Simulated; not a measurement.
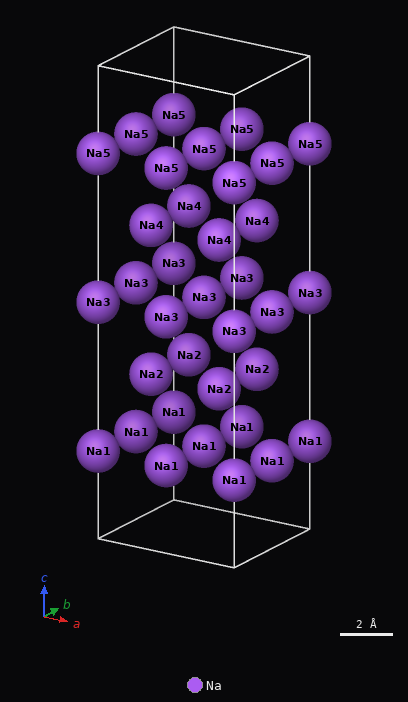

The input geometry (spheres-only view of the 2 × 2 repeat of the cell, with the vacuum cut short, seen slightly off an axis; atoms are numbered from 1 in the order of the input). An atom can appear more than once, as a periodic image.

Run report: Na, geometry relaxation

Na (slab, 5 atoms in the cell), computed with DFT, PBE, PAW with the program's default frozen-core files, scalar-relativistic, no spin polarisation.

It belongs to a series of runs on one base structure; here: atoms relaxed, PAW files. Figures and captions count atoms from 1; the log counts them from 0 in places.

### The program's output
```
Warning: output.stress: scf.convergence.dr2_threshold = 1e-7 eV (the SCF's general default) is looser than the 5e-10 eV advised for a printed stress (1e-10 eV for each atom of the cell: 5). What an SCF threshold leaves in a stress goes as its square root, and in the free energy as the threshold itself, and one threshold admits the most on a small cell: of the crystals measured, under no hybrid functional and no lock of the moments, on runs that ended without the residual-converged pass, on stresses that held no estimate of that error, the worst erred by over 100 MPa in a component at 1e-7 eV an atom and by under 5 at 1e-10. Every solve of this run answers to scf.convergence.dr2_threshold, and the tensor of one is reported: a single SCF on the reported geometry and on this run's grids (its basis.xc_grid and basis.ecutrho_ratio typed), with scf.convergence.dr2_threshold at 5e-10 eV or tighter, prints it and tightens no other solve. Else set scf.convergence.dr2_threshold to 5e-10 eV or tighter. The threshold is an SCF's pass mark: one that does not reach it within its budget of iterations ends unconverged, or closes short of it on a stop that the run arms, and scf.convergence.dr2_threshold's page says what that costs each kind of run
Engine: dft, x86_64-unknown-linux-gnu
Pseudopotentials: kind: paw
Pseudopotential: Na, paw, valence charge 9, recommended cutoff 420 eV (normal), Na.paw
Functional definition: PBE
  parameter kappa = 0.804
  parameter beta = 0.06672455060314922
  exchange = pbe_x(kappa = kappa, mu = beta*pi^2/3)
  correlation = pbe_c(beta = beta)
Crystal: 5 atoms, lattice volume = 359.629 Å³
Basis set: ecut = 420 eV, 6911 PW (Γ), exchange–correlation on 50×50×400 points (8 copies of the dense FFT grid, shifted against one another)
Bands: 28, of which v1, the nominal top of the filled ones, is band 23 counted from 1 (22 counted from 0)
Symmetry: 4 space group operations
k-points: 31 of 100
Non-local potential: Na, projectors of the file, l = 0: 3, l = 1: 2, l = 2: 1
PAW form: soft (Blöchl's): semilocal exchange-correlation on the pseudo side does not see the compensation charge
PAW one-centre angular grid: Na, 110 points (default); XC on 64 Gauss nodes
Initial density: superposition of atomic densities (neutral atoms: chi_scale 0, normalization atom), corrected by the library's trained network
Initial wavefunctions: pseudopotential atomic-orbital guess
Functional: x = pbe(κ = 0.804, μ = 0.2195149727645171), c = pbe(β = 0.06672455060314922)
SCF iter   1: F=—  HF=-7431.801467 eV  |F-HF|=—  |Δ(HF+E_count)|=         —  Δρ=2.15e-3  dr2=8.62e-1  ethr=1.77e-3  p=0.000 e·Å  D=1.69e-14 V/Å  ΔV_dip=-0.00 eV  dr2_dipole=2.17e-13  V_vac-E_F(+/−)=3.04/3.04 eV  ⟨swp⟩=8.9  Hψ=4303  notcnv=0
efield: sawtooth ramp at fractional position 0.9500 (placed from the atoms, in the widest stretch of the axis that holds none; the zero of the levels goes with the place), width 0.1000; the density the first Hamiltonian is built on has a dipole p = 0.000 e·Å; the dipole correction subtracts the counter field D = 1.69e-14 V/Å, which shifts the + side's vacuum level by -0.00 eV against the − side's; the planar-averaged density in the ramp window peaks in size at 1.4e-5 e/Å³
preconditioner: auto → LDOS  [metal: Δε(μ)=0.013 eV  Ē_g=3.074 eV  σ=0.050 eV  W_gap=0.07  n_scr=36 (ndim 8)  ℏωp=4.4 eV  f_vac=0.449  D(μ)=3.00/eV (n_scr^D=10)  β→1.0]
SCF iter   2: F=—  HF=-7431.748170 eV  |F-HF|=—  |Δ(HF+E_count)|=   5.33e-2  Δρ=5.80e-4  dr2=1.32e-2  ethr=1.77e-3  p=-0.000 e·Å  D=-7.48e-7 V/Å  ΔV_dip=0.00 eV  dr2_dipole=3.20e-11  V_vac-E_F(+/−)=2.91/2.91 eV  ⟨swp⟩=1.4  Hψ=1139  notcnv=0  defer=2
SCF iter   3: F=—  HF=-7431.747865 eV  |F-HF|=—  |Δ(HF+E_count)|=   3.05e-4  Δρ=3.63e-4  dr2=1.05e-3  ethr=2.94e-5  p=-0.000 e·Å  D=-2.17e-7 V/Å  ΔV_dip=0.00 eV  dr2_dipole=2.20e-10  V_vac-E_F(+/−)=2.89/2.89 eV  ⟨swp⟩=1.8  Hψ=912  notcnv=0  defer=8
SCF iter   4: F=—  HF=-7431.747668 eV  |F-HF|=—  |Δ(HF+E_count)|=   1.97e-4  Δρ=1.15e-4  dr2=5.85e-5  ethr=2.33e-6  p=-0.000 e·Å  D=-5.74e-8 V/Å  ΔV_dip=0.00 eV  dr2_dipole=5.69e-12  V_vac-E_F(+/−)=2.88/2.88 eV  ⟨swp⟩=2.0  Hψ=1377  notcnv=0  defer=8
SCF iter   5: F=—  HF=-7431.747659 eV  |F-HF|=—  |Δ(HF+E_count)|=   9.07e-6  Δρ=2.11e-5  dr2=3.79e-6  ethr=1.30e-7  p=-0.000 e·Å  D=-4.11e-8 V/Å  ΔV_dip=0.00 eV  dr2_dipole=1.56e-12  V_vac-E_F(+/−)=2.88/2.88 eV  ⟨swp⟩=2.0  Hψ=1439  notcnv=0  defer=8
SCF iter   6: F=-7431.747661 eV  HF=-7431.747661 eV  |F-HF|=1.28e-7  |Δ(HF+E_count)|=   1.83e-6  Δρ=3.57e-6  dr2=2.63e-7  ethr=5.56e-9  p=-0.000 e·Å  D=-9.03e-9 V/Å  ΔV_dip=0.00 eV  dr2_dipole=2.94e-15  V_vac-E_F(+/−)=2.88/2.88 eV  ⟨swp⟩=8.2  Hψ=3534  notcnv=0
SCF 1 converged in 6 iterations: F = -7431.747661 eV  dr2 = 2.63e-7
  greatest PAW one-centre occupation: 0.999 electrons in one spin orbital (limit 2), on the Na atom at site 0 (counted from 0), in its partial waves of l = 0
relax step   1: F+E_penalty+E_count = -7431.74766106 eV  Δ(F+E_penalty+E_count) = +0.000e0 eV  max|allowed force component| = 5.669e-3 eV/Å  Δτ_max = 0.0000 Å  (6 SCF iters, dr2 threshold 2.50e-6 eV, accepted)
Initial density: handed on by an earlier stage of this run
Initial wavefunctions: those handed on with the density
iter 1 solved again at ethr=5.71e-10 eV; its pass at ethr=3.10e-3 eV (dr2=2.57e-7 eV) is discarded
SCF iter   1: F=—  HF=-7431.747683 eV  |F-HF|=—  |Δ(HF+E_count)|=         —  Δρ=3.59e-6  dr2=2.57e-7  ethr=5.71e-10  p=-0.000 e·Å  D=-9.03e-9 V/Å  ΔV_dip=0.00 eV  dr2_dipole=2.25e-15  V_vac-E_F(+/−)=2.88/2.88 eV  ⟨swp⟩=1.0  Hψ=2482  notcnv=0
efield: sawtooth ramp at fractional position 0.9500 (handed on by an earlier solve), width 0.1000; the density the first Hamiltonian is built on has a dipole p = -0.000 e·Å; the dipole correction subtracts the counter field D = -9.03e-9 V/Å, which shifts the + side's vacuum level by +0.00 eV against the − side's; the planar-averaged density in the ramp window peaks in size at 1.2e-5 e/Å³
preconditioner: auto → LDOS  [metal: Δε(μ)=0.072 eV  Ē_g=3.029 eV  σ=0.050 eV  W_gap=0.34  n_scr=36 (ndim 8)  ℏωp=4.4 eV  f_vac=0.451  D(μ)=3.26/eV (n_scr^D=10)  β→1.0]
SCF iter   2: F=-7431.747661 eV  HF=-7431.747661 eV  |F-HF|=6.02e-9  |Δ(HF+E_count)|=   2.18e-5  Δρ=1.78e-6  dr2=2.72e-8  ethr=2.22e-10  p=-0.000 e·Å  D=-1.59e-9 V/Å  ΔV_dip=0.00 eV  dr2_dipole=9.59e-15  V_vac-E_F(+/−)=2.88/2.88 eV  ⟨swp⟩=2.9  Hψ=2838  notcnv=0
SCF 2 converged in 2 iterations: F = -7431.747661 eV  dr2 = 2.72e-8
  greatest PAW one-centre occupation: 0.999 electrons in one spin orbital (limit 2), on the Na atom at site 4 (counted from 0), in its partial waves of l = 0
relax step   2: F+E_penalty+E_count = -7431.74766120 eV  Δ(F+E_penalty+E_count) = -1.475e-7 eV  max|allowed force component| = 5.681e-3 eV/Å  Δτ_max = 0.0000 Å  (2 SCF iters, accepted)
```

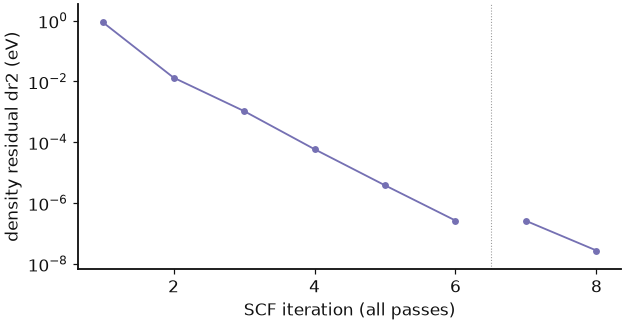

Convergence of the self-consistent field: density residual dr2 against the SCF iteration. The dotted lines part the SCF passes of the relaxation: geometry steps, rejected trials and re-solves on a re-selected basis. The passes take 6 and 2 iterations.

```
SCF converged after 2 iterations
Free energy (F): -7431.747661 eV
Harris-Foulkes:  -7431.747661 eV  (|F-HF|=6.02e-9)
Internal energy: -7431.721132 eV  (E = F + TS)
E sigma→0 (E₀):  -7431.734397 eV
Entropy (-TS):   -0.026529 eV (-5.306 meV/atom)
Fermi energy:    -0.437295 eV
Dipole field:    D = 0.000000 V/Å  (p = 0.000000 e·Å, saw-weighted, corrected)
Work function:   Φ+ = 2.8773 eV   Φ− = 2.8773 eV
Levels:          The Fermi level and band energies are counted from a zero that moves with the ramp; work functions are not
--- Per-component energies (eV) ---
  E_band       = -1306.605363
  E_kinetic    = 600.483327
  E_local      = -24542.078847  (includes V_loc(G=0)·N_el)
  E_nonlocal   = 575.467930
  E_hartree    = 11252.486884
  E_xc         = -191.282715
  E_vxc        = -245.750255  (∫ρ·V_xc dr)
  E_paw        = -1315.845517  (= ΣΔE_a)
  E_vpaw       = -199.690425  (= ΣTr[D̂ρ^β])
  E_aug_tail   = -0.000159  (compensation charges beyond the density's cutoff)
  E_efield     = 0.000000  (sawtooth field / dipole correction)
  E_vefield    = 0.000000  (∫n·V_field dr)
  E_ewald      = 6189.047966
  E_smearing   = -0.026529  (= −TS)
  E_closure    = 0.000000  (closes the sum)
  Σ components = -7431.747661   (vs F -7431.747661, Δ=0.00e0)
--- Forces (eV/Å), atoms counted from 1 ---
  atom   1  Na     0.00000000     0.00000000     0.00568049
  atom   2  Na     0.00000000     0.00000000     0.00274350
  atom   3  Na     0.00000000    -0.00000000    -0.00000001
  atom   4  Na    -0.00000000    -0.00000000    -0.00274350
  atom   5  Na     0.00000000    -0.00000000    -0.00568055
  max |Σ_I F_I| component: 6.83e-8 eV/Å
--- Stress (GPa, compression-positive) ---
       -0.033614      -0.110355      -0.000000
       -0.110355      -0.111647       0.000000
       -0.000000       0.000000      -0.037386
  P = ⅓ Tr σ = -0.0609 GPa (-0.609 kbar)
--- Band table (eV; the first three rows and the last of 31) ---
  k-point 0: bands = ["-53.6473", "-53.6473", "-53.4470", "-53.4470", "-53.4021", "-25.5794", "-25.5794", "-25.5507", "-25.5507", "-25.5490", "-25.5490", "-25.3705", "-25.3671", "-25.3595", "-25.3591", "-25.3525", "-25.3525", "-25.3196", "-25.3137", "-25.3074", "-3.5836", "-3.2177", "-2.5655", "-1.6872", "-0.6406", "0.2806", "1.5042", "2.2086"]
  k-point 1: bands = ["-53.6472", "-53.6472", "-53.4469", "-53.4469", "-53.4020", "-25.5791", "-25.5791", "-25.5525", "-25.5525", "-25.5497", "-25.5497", "-25.3700", "-25.3670", "-25.3607", "-25.3605", "-25.3538", "-25.3537", "-25.3195", "-25.3150", "-25.3086", "-3.4517", "-3.0866", "-2.4355", "-1.5587", "-0.5139", "0.4011", "1.6294", "2.3336"]
  k-point 2: bands = ["-53.6469", "-53.6469", "-53.4467", "-53.4467", "-53.4017", "-25.5784", "-25.5784", "-25.5589", "-25.5589", "-25.5501", "-25.5501", "-25.3689", "-25.3668", "-25.3657", "-25.3656", "-25.3554", "-25.3553", "-25.3198", "-25.3191", "-25.3101", "-3.0580", "-2.6951", "-2.0474", "-1.1750", "-0.1362", "0.7630", "1.9958", "2.7040"]
  k-point 30: bands = ["-53.6455", "-53.6454", "-53.4452", "-53.4452", "-53.4003", "-25.5798", "-25.5798", "-25.5744", "-25.5744", "-25.5636", "-25.5636", "-25.3838", "-25.3835", "-25.3726", "-25.3721", "-25.3641", "-25.3623", "-25.3382", "-25.3266", "-25.3162", "0.4369", "0.7609", "0.9217", "1.2889", "1.3578", "1.9243", "2.1862", "2.7312"]
--- Relaxed structure (2 steps of the walk, 2 accepted, 0 SCFs on fresh bases) ---
  F+E_penalty+E_count = -7431.74766120 eV   max|allowed force component| = 5.681e-3 eV/Å
  atoms:
    - { symbol: Na, position: [0.0, 0.0, 0.29441063669999995] }
    - { symbol: Na, position: [0.5, 0.49999999999999994, 0.3972053179999999] }
    - { symbol: Na, position: [0.0, 0.0, 0.49999999999999994] }
    - { symbol: Na, position: [0.5, 0.49999999999999994, 0.6027946819999999] }
    - { symbol: Na, position: [0.0, 0.0, 0.7055893633] }
```

### Trajectory as extended XYZ (Å, eV, eV/Å), 2 frames, from step=1 to step=2
```
5
Lattice="3.6348 0.0000 0.0000 -1.2116 3.4269 0.0000 0.0000 0.0000 28.8713" Properties=species:S:1:pos:R:3:forces:R:3 step=1 energy=-7431.74766
Na    0.0000    0.0000    8.5000    0.0000   0.0000   0.0057
Na    1.2116    1.7135   11.4678    0.0000   0.0000   0.0027
Na    0.0000    0.0000   14.4357    0.0000   0.0000   0.0000
Na    1.2116    1.7135   17.4035    0.0000   0.0000  -0.0027
Na    0.0000    0.0000   20.3713    0.0000   0.0000  -0.0057
5
Lattice="3.6348 0.0000 0.0000 -1.2116 3.4269 0.0000 0.0000 0.0000 28.8713" Properties=species:S:1:pos:R:3:forces:R:3 step=2 energy=-7431.74766
Na    0.0000    0.0000    8.5000    0.0000   0.0000   0.0057
Na    1.2116    1.7135   11.4678    0.0000   0.0000   0.0027
Na    0.0000    0.0000   14.4357    0.0000   0.0000   0.0000
Na    1.2116    1.7135   17.4035    0.0000   0.0000  -0.0027
Na    0.0000    0.0000   20.3713    0.0000   0.0000  -0.0057
```

The run was set up as follows.

### Input file
```yaml
crystal:
  lattice:
    - [3.6348175426, 0.0, 0.0]
    - [-1.2116058476, 3.4269388437, 0.0]
    - [0.0, 0.0, 28.8713]
  atoms:
    - { symbol: Na, position: [0.0, 0.0, 0.2944106367] }
    - { symbol: Na, position: [0.5, 0.5, 0.397205318] }
    - { symbol: Na, position: [0.0, 0.0, 0.5] }
    - { symbol: Na, position: [0.5, 0.5, 0.602794682] }
    - { symbol: Na, position: [0.0, 0.0, 0.7055893633] }
kpoints:
  mp_grid: { grid: [10, 10, 1] }
scf:
  occupations: { method: fermi_dirac, width: 0.05 }
hamiltonian:
  xc: pbe
  pseudopotentials: { kind: paw }
output:
  forces: true
  stress: true
  eigenvalues: true
relax:
  f_tol: 0.01
  max_steps: 40
efield:
  axis: 3
  amplitude: 0
  dipole_correction: true
```

Launch command:
```bash
dft run input.yaml --threads 2 --pin off --max-ram 4096MiB --backend cpu --events-out ev --progress --plain --runs-dir out
```

### Summary

- outcome: converged
- electrons treated: 45
- free energy: −7431.7477 eV
- Fermi energy: −0.437 eV
- final volume: 359.63 Å³
- largest force (length of the vector) at the end: 0.006 eV/Å
- hardware: 2 threads of Intel Xeon (Granite Rapids), 192 GiB of memory available, shared host
- wall time: 9.3 s (CPU time 18 s)
- peak memory: 0.65 GiB

### Remarks

Warnings of the run: the SCF threshold is looser than advised for the printed stress.
